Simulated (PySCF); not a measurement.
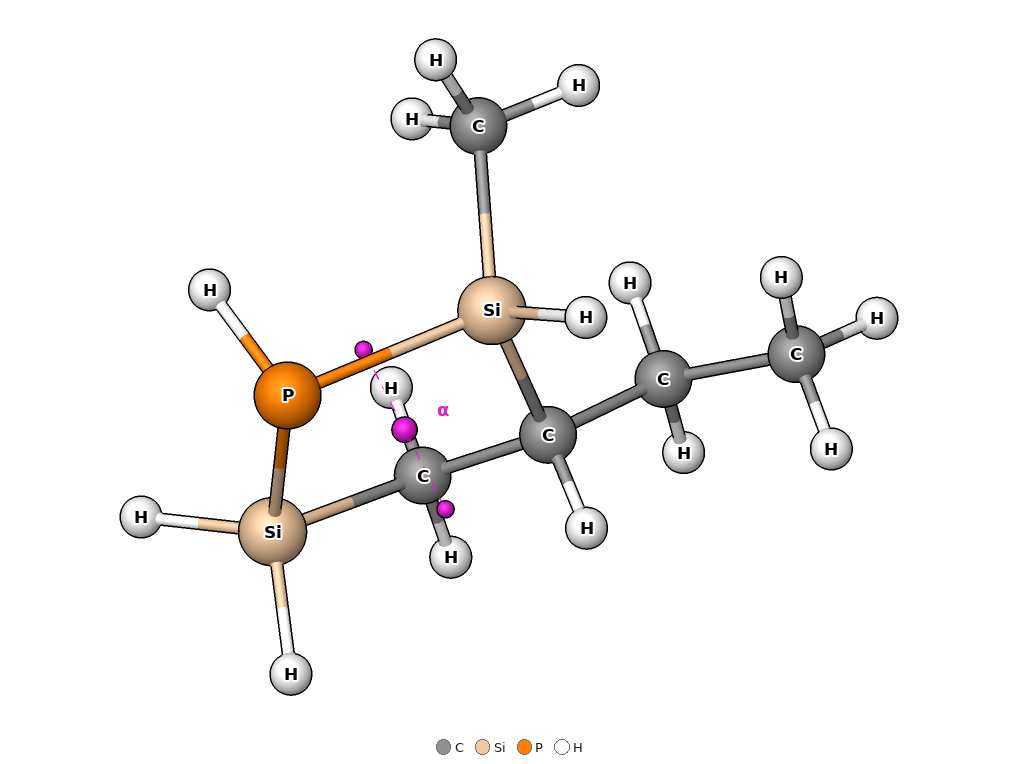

The small points mark where nucleus-independent chemical shifts (NICS) were computed: at the centre of each lettered ring and 1 Å above and below it. The geometry was computed by an optimisation with GFN2-xTB. No frequency run is at hand to confirm it as a minimum. Level of theory: GIAO PBE0/pcSseg-1 NMR shielding, non-relativistic, gas phase (PySCF 2.14.0).

Give NICS(0), NICS(1) and the out-of-plane component NICS(1)zz for each ring (means of the two sides).

```
ring  members  NICS(0)  NICS(1)  NICS(1)zz
   α   C2PSi2     −4.8     −4.0       −0.6
```

Values in ppm.

Question: What do the values say about the ring currents?

Answer: Ring α: weak, as in a non-aromatic ring. NICS is one index among several.

The geometry is semi-empirical. Around P, Si such bond lengths and angles can be off by a tenth of an ångström or more and by several degrees, and values that hang on the shape move with them.

The PBE0/pcSseg-1 NMR shielding run behind this (23 atoms in its input) needed 92 s of wall time on one thread of Arm Neoverse N1, with a peak memory of 1.1 GiB. The host was shared with other jobs.
